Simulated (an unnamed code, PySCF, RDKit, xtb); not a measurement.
# Isomers of CH8N3OV, a sample narrowed down

Which of a sample of isomers of CH8N3OV is the most stable in the gas at 298.15 K, and what are its properties? The sample is small against all isomers, and the most stable one of this formula need not be in it. One structure proposed beforehand is put among the starts (marked given), to see whether the search confirms or beats it.

Plan: many cheap relaxations first (GFN2-xTB), then density-functional screening, relaxation at PBE0-D4/def2-SVP, vibrations (at GFN2-xTB) and a final energy. The numbers are computed, not measured.

1 further run of the same task is left out (set aside as unsound or not needed).

**1. Possible bonding patterns**

Isomers were drawn by moving bonds and hydrogen atoms under normal valences; this is a sample, not all of them. O–O, O–halogen and N–halogen bonds and N–N–N chains are not drawn. That gives 1 candidate.

```
label                      SMILES     spin
 c517  C[O][V](=[NH])([NH2])[NH2]  singlet
```

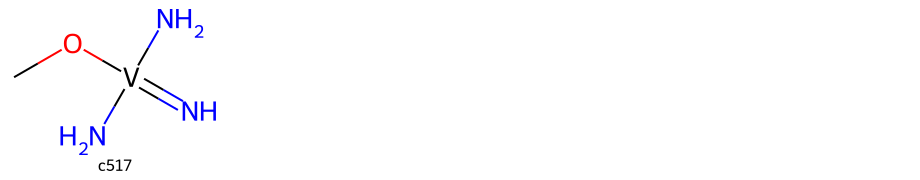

Structural formulas of the candidates.

Candidates are built by distance geometry, with a force field where one applies, in up to four conformers (letters a to d). 6 more come from a given structure, shaken or with two atoms exchanged.

**2. Search with GFN2-xTB**

All 9 starts are relaxed the same way. One of them, c638 (given structure with two atoms exchanged), in full:

The input, start.xyz:

```xyz
14
c638
C     -0.714500     0.048900     2.162900
N      0.347900     0.198700    -0.299100
N     -1.410200    -0.430200    -1.083900
N      1.908100    -0.721500    -1.285500
O      0.475600    -0.265300     1.626500
V      0.616900     2.033300    -0.496600
H     -1.500200    -0.639900     1.830800
H     -1.005400     1.121600     1.783900
H     -0.703500     0.117800     3.301100
H      1.322100     2.411300    -1.022400
H     -1.346600    -0.322300    -2.081800
H     -1.466300    -1.437900    -0.851800
H      1.638800    -1.731500    -1.293900
H      1.824300    -0.412200    -2.261300
```

The run is started by

```console
$ xtb start.xyz --gfn 2 --opt
```

What it wrote, shortened:

```text
* xtb version 6.7.1
[...]
          :  # basis functions                  38          :
[...]
          :  # electrons                        38          :
[...]
          :  Hamiltonian                  GFN2-xTB          :
[...]
          :  net charge                          0          :
          :  unpaired electrons                  0          :
[...]
   *** convergence criteria satisfied after 144 iterations ***
[...]
   *** GEOMETRY OPTIMIZATION CONVERGED AFTER 39 ITERATIONS ***
[...]
   *** convergence criteria satisfied after 3 iterations ***
[...]
         ::                     SUMMARY                     ::
         :::::::::::::::::::::::::::::::::::::::::::::::::::::
         :: total energy             -20.956024870061 Eh    ::
         :: gradient norm              0.000631382359 Eh/a0 ::
         :: HOMO-LUMO gap              0.473933015807 eV    ::
         ::.................................................::
         :: SCC energy               -21.135176173602 Eh    ::
         :: -> isotropic ES            0.034927960871 Eh    ::
         :: -> anisotropic ES          0.012698027990 Eh    ::
         :: -> anisotropic XC          0.012847912458 Eh    ::
         :: -> dispersion             -0.007569994850 Eh    ::
         :: repulsion energy           0.179151303541 Eh    ::
         :: add. restraining           0.000000000000 Eh    ::
         :: total charge               0.000000000000 e     ::
         :::::::::::::::::::::::::::::::::::::::::::::::::::::
[...]
        19        1.9998           -0.2901639              -7.8958 (HOMO)
        20        0.0002           -0.2727472              -7.4218 (LUMO)
[...]
          | TOTAL ENERGY              -20.956024870061 Eh   |
          | GRADIENT NORM               0.000631382359 Eh/α |
          | HOMO-LUMO GAP               0.473933015807 eV   |
           -------------------------------------------------
[...]
```

**3. What the search left**

9 of the 9 relaxations converged; the search merged 3 into others by its test of bonds and energy. 6 distinct structures remain:

```
label    start                       SMILES after     spin  energy (kcal/mol)
 c266  altered      [CH3][O][VH2][N]([NH])[NH2] ‡  singlet                0.0
c517b    drawn         C[O][V](=[NH])([NH2])[NH2]  singlet               10.4
 c638  altered      [CH3][O][VH]1[NH2][N]1[NH2] ‡  singlet               15.8
 c581  altered    [CH3][O][V]([NH])([NH2])[NH2] ‡  triplet               66.3
 c711  altered    [CH3][O][V]([NH])([NH2])[NH2] ‡  triplet               70.2
 c666  altered  [CH2][V]1([NH])([NH3])[NH2][O]1 ‡  singlet               83.2
```

‡ marks the bonded skeleton alone, with all bonds drawn single: no Lewis structure was assigned that passes a check against the bond lengths.

GFN2-xTB has no spin polarisation, so it can't rank spin states and is rough for open shells.

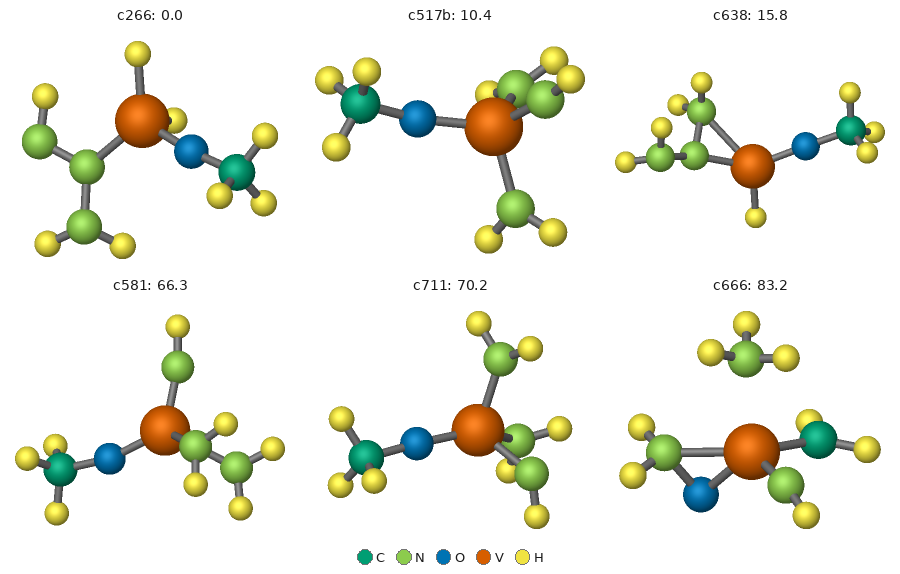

The 6 lowest minima that did not fall apart, with their GFN2-xTB energies in kcal/mol.

**4. Screening with a density functional**

A choice of the minima (the low ones first, few conformers of a pattern, up to a cap) and the lowest that fell apart get a single point at r2SCAN-D4/def2-SVP on the tight-binding geometry, and one at HF/STO-3G for comparison. Some singlets are also tried as triplets at the same geometry (label ending in t). The first, c517b:

The input, input.yaml:

```yaml
basis:
  gaussian:
    orbitals: def2-SVP
crystal:
  periodic: [false, false, false]
  atoms:
    - symbol: C
      position_ang: [1.186580, -3.066281, 0.774512]
    - symbol: N
      position_ang: [0.135321, 0.608211, 0.095200]
    - symbol: N
      position_ang: [-1.714281, -0.896350, -1.016003]
    - symbol: "N"
      position_ang: [-1.620241, -0.334998, 1.811558]
    - symbol: O
      position_ang: [0.191381, -2.145125, 0.634937]
    - symbol: V
      position_ang: [-0.629812, -0.758456, 0.391295]
    - symbol: H
      position_ang: [1.047593, -3.648547, 1.698906]
    - symbol: H
      position_ang: [2.171754, -2.576250, 0.816721]
    - symbol: H
      position_ang: [1.182693, -3.766770, -0.074860]
    - symbol: H
      position_ang: [0.787059, 1.372785, -0.079297]
    - symbol: H
      position_ang: [-2.298038, -1.722137, -1.131532]
    - symbol: H
      position_ang: [-1.885505, -0.251186, -1.779525]
    - symbol: H
      position_ang: [-2.172282, -1.047153, 2.284743]
    - symbol: H
      position_ang: [-1.746067, 0.556327, 2.278014]
magnetization:
  spin_polarized: false
output: {orbitals: {seedname: orbitals}}
hamiltonian:
  xc: {name: r2SCAN}
  dispersion: d4
scf:
  lower_state_search: "off"
```

The run is started by

```console
$ dft run input.yaml --threads 2 --pin off --max-ram 6090MiB --events-out events.jsonl --progress --plain --runs-dir runs
```

What it wrote, shortened:

```text
Warning: RAYON_NUM_THREADS=2 ignored (pool sized by the plan → 2); use --threads N
Functional definition: r2SCAN
  name "r2SCAN"
[...]
1663 factors; their error is unknown
[...]
mean field -33360.44363987 eV, -1225.9736912443 hartree, gradient 8.8e-7 eV, S^2 0.000000; 0 other end points of the search recorded, 0 dependent functions left out
reference -33360.44365632 eV, -1225.9736918490 hartree; 33, 33 occupied and 108, 108 virtual orbitals, 1663 factors
Total energy: -33360.52415608 eV, -1225.9766501606 hartree
Checks for a lower state left out: stability, starts, cluster_reference, orbital_swaps, neighbouring_geometries, increment
```

It took 5.7 s on 2 threads of Intel Xeon Platinum 8259CL at 2.50GHz (Skylake/Cascade Lake), shared host; peak memory 0.21 GiB.

Relative energies in kcal/mol, each column from its lowest structure that stays in one piece:

```
label                           SMILES     spin  GFN2-xTB  HF/STO-3G  r2SCAN-D4/def2-SVP
c517b       C[O][V](=[NH])([NH2])[NH2]  singlet      10.4        0.0                 0.0
 c581  [CH3][O][V]([NH])([NH2])[NH2] ‡  triplet      66.3       72.4                51.1
c638t    [CH3][O][VH]1[NH2][N]1[NH2] ‡  triplet         –          –               108.4
 c638    [CH3][O][VH]1[NH2][N]1[NH2] ‡  singlet      15.8      117.0               125.6
 c266    [CH3][O][VH2][N]([NH])[NH2] ‡  singlet       0.0      199.5               130.1
```

‡ marks the bonded skeleton alone, with all bonds drawn single: no Lewis structure was assigned that passes a check against the bond lengths.

**5. Starts that the search flagged**

The search flagged some starts as rearranged, broken or without a Lewis structure after GFN2-xTB; these are relaxed at r2SCAN-D4/def2-SVP instead (label ending in r). For c517ar the bonds had in fact survived in a start of the same pattern, so nothing was lost. The first, c517ar:

The input, input.yaml:

```yaml
crystal:
  periodic: [false, false, false]
  atoms:
    - {symbol: C, position_ang: [-0.714500, 0.048900, 2.162900]}
    - {symbol: N, position_ang: [0.616900, 2.033300, -0.496600]}
    - {symbol: "N", position_ang: [-1.410200, -0.430200, -1.083900]}
    - {symbol: "N", position_ang: [1.908100, -0.721500, -1.285500]}
    - {symbol: O, position_ang: [0.475600, -0.265300, 1.626500]}
    - {symbol: V, position_ang: [0.347900, 0.198700, -0.299100]}
    - {symbol: H, position_ang: [-1.500200, -0.639900, 1.830800]}
    - {symbol: H, position_ang: [-1.005400, 1.121600, 1.783900]}
    - {symbol: H, position_ang: [-0.703500, 0.117800, 3.301100]}
    - {symbol: H, position_ang: [1.322100, 2.411300, -1.022400]}
    - {symbol: H, position_ang: [-1.346600, -0.322300, -2.081800]}
    - {symbol: H, position_ang: [-1.466300, -1.437900, -0.851800]}
    - {symbol: H, position_ang: [1.638800, -1.731500, -1.293900]}
    - {symbol: H, position_ang: [1.824300, -0.412200, -2.261300]}
basis:
  gaussian: {orbitals: def2-SVP}
hamiltonian: {xc: r2scan, dispersion: d4}
scf: {lower_state_search: "off"}
relax: {f_tol: 0.01}
output: {orbitals: {seedname: orbitals}}
```

The run is started by

```console
$ dft run input.yaml --threads 2 --pin off --max-ram 6090MiB --events-out events.jsonl --progress --plain --runs-dir runs
```

What it wrote, shortened:

```text
Warning: RAYON_NUM_THREADS=2 ignored (pool sized by the plan → 2); use --threads N
[...]
[... 2 set-up lines as earlier in the session ...]
[...]
1663 factors; their error is unknown
[...]
mean field -33357.79847983 eV, -1225.8764834059 hartree, gradient 2.7e-6 eV, S^2 0.000000; 0 other end points of the search recorded, 0 dependent functions left out
[...]
reference -33357.79851349 eV, -1225.8764846428 hartree; 33, 33 occupied and 108, 108 virtual orbitals, 1663 factors
[...]
Atom 10 at    -1.690996    -0.024995    -2.388524 Å, force     0.000032     0.000089    -0.000113 eV/Å
Atom 11 at    -1.555421    -1.544409    -1.696205 Å, force    -0.000345    -0.000108    -0.000121 eV/Å
Atom 12 at     1.907772    -1.820071    -0.924392 Å, force    -0.000049     0.000014    -0.000042 eV/Å
Atom 13 at     2.550248    -0.363102    -1.445136 Å, force    -0.000704     0.000019     0.000234 eV/Å
Dipole moment:     0.009072     0.034665    -0.077334 e Å
Checks for a lower state left out: stability, starts, cluster_reference, orbital_swaps, neighbouring_geometries, increment
```

Run time: 4 min. Hardware: 2 threads of Intel Xeon Platinum 8259CL at 2.50GHz (Skylake/Cascade Lake), shared host; peak memory 0.23 GiB.

Energies at r2SCAN-D4/def2-SVP after that relaxation, from the lowest structure of the screen (which was not relaxed at this level):

```
 label                           SMILES     spin  energy (kcal/mol)
c517ar  [CH3][O][V]([NH])([NH2])[NH2] ‡  singlet              -13.3
```

‡ marks the bonded skeleton alone, with all bonds drawn single: no Lewis structure was assigned that passes a check against the bond lengths.

**6. Third filter: density-functional geometries**

3 candidates are relaxed at PBE0-D4/def2-SVP (chosen among the lowest in one piece, with other spins of them). The first, c517ar:

The input, input.yaml:

```yaml
crystal:
  periodic: [false, false, false]
  atoms:
    - {symbol: C, position_ang: [-0.530533, 0.232350, 2.315918]}
    - {symbol: "N", position_ang: [0.324738, 1.544480, -0.833908]}
    - {symbol: N, position_ang: [-1.239098, -0.575714, -1.665060]}
    - {symbol: "N", position_ang: [1.757852, -0.814366, -0.998580]}
    - {symbol: O, position_ang: [-0.263573, -0.411300, 1.111644]}
    - {symbol: V, position_ang: [0.141856, -0.039003, -0.567804]}
    - {symbol: H, position_ang: [-1.580302, 0.063442, 2.623403]}
    - {symbol: H, position_ang: [-0.365254, 1.323460, 2.241351]}
    - {symbol: H, position_ang: [0.123214, -0.161421, 3.117230]}
    - {symbol: H, position_ang: [0.406496, 2.561448, -0.861037]}
    - {symbol: H, position_ang: [-1.690996, -0.024995, -2.388524]}
    - {symbol: H, position_ang: [-1.555421, -1.544409, -1.696205]}
    - {symbol: H, position_ang: [1.907772, -1.820071, -0.924392]}
    - {symbol: H, position_ang: [2.550248, -0.363102, -1.445136]}
basis:
  gaussian: {orbitals: def2-SVP}
relax: {f_tol: 0.006}
hamiltonian: {xc: pbe0, dispersion: d4}
scf: {lower_state_search: "off"}
```

The run is started by

```console
$ dft run input.yaml --threads 2 --pin off --max-ram 6090MiB --events-out events.jsonl --progress --plain --runs-dir runs
```

What it wrote, shortened:

```text
Warning: RAYON_NUM_THREADS=2 ignored (pool sized by the plan → 2); use --threads N
[...]
Functional definition: PBE0
  name "PBE0"
[...]
1616 factors; integrals over basis functions are off by at most 5.0e-4 eV
[...]
mean field -33350.47379019 eV, -1225.6073060264 hartree, gradient 5.7e-6 eV, S^2 0.000000; 0 other end points of the search recorded, 0 dependent functions left out
[...]
Atom 10 at    -1.682614    -0.019259    -2.380835 Å, force     0.000150    -0.000168     0.000278 eV/Å
Atom 11 at    -1.550907    -1.534313    -1.678052 Å, force     0.000055     0.000658    -0.000048 eV/Å
Atom 12 at     1.895414    -1.810221    -0.909464 Å, force     0.000064     0.000568    -0.000004 eV/Å
Atom 13 at     2.540341    -0.357185    -1.438365 Å, force    -0.000281    -0.000171     0.000199 eV/Å
Dipole moment:     0.013651     0.061807    -0.085851 e Å
Checks for a lower state left out: stability, starts, cluster_reference, orbital_swaps, neighbouring_geometries, increment
```

It took 81 s on 2 threads of Intel Xeon Platinum 8259CL at 2.50GHz (Skylake/Cascade Lake), shared host; peak memory 0.4 GiB.

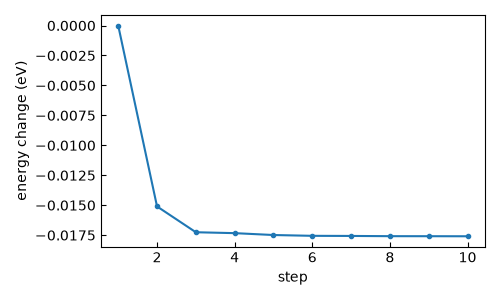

Energy along the run, all evaluated steps.

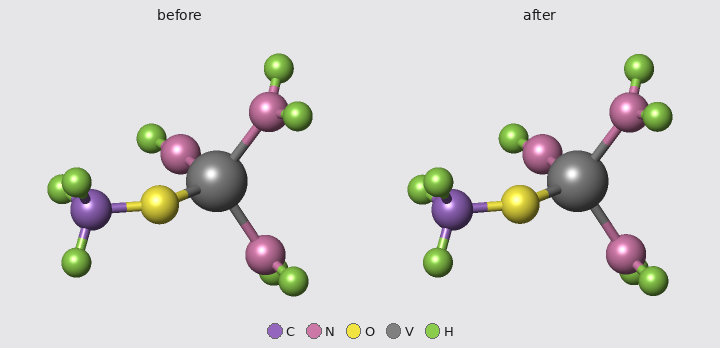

Before and after, at one scale.

After the run. Bond lengths: C1–O5 1.383 Å, N2–V6 1.598 Å, N3–V6 1.831 Å, N4–V6 1.831 Å, O5–V6 1.756 Å, C1–H7 1.106 Å, C1–H8 1.105 Å, C1–H9 1.106 Å, N2–H10 1.018 Å, N3–H11 1.013 Å, N3–H12 1.017 Å, N4–H13 1.017 Å, N4–H14 1.013 Å. Some angles: C1–O5–V6 142.0°, N2–V6–N3 105.6°, N2–V6–N4 105.7°, N2–V6–O5 112.8°, N3–V6–N4 113.3°, N3–V6–O5 109.7°, N4–V6–O5 109.8°, O5–C1–H7 110.8°, O5–C1–H8 111.8°, O5–C1–H9 110.6°.

**7. The relaxed candidates**

In the column r2SCAN-D4/def2-SVP, labels ending in r are relaxed at that level and the others are single points on GFN2-xTB geometries, so part of their difference is relaxation.

```
 label     spin  r2SCAN-D4/def2-SVP (kcal/mol)  PBE0-D4/def2-SVP, relaxed (kcal/mol)     time                    note
c517ar  singlet                          -13.3                                   0.0     81 s                        
 c517b  singlet                            0.0                                   0.0  2.3 min  same minimum as c517ar
  c581  triplet                           51.1                                  44.4  7.5 min
```

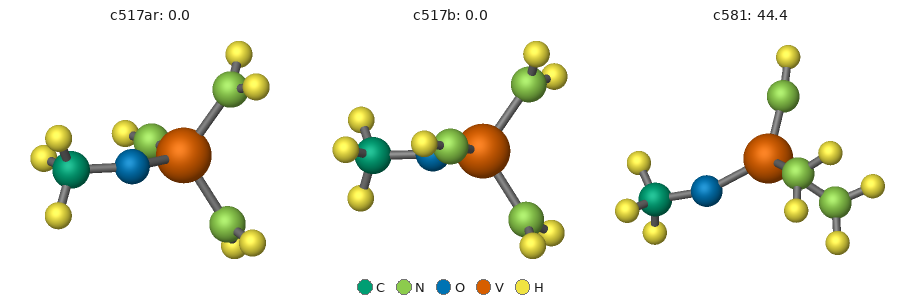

The relaxed structures, with energies at PBE0-D4/def2-SVP in kcal/mol.

[end of part 1 of 3]
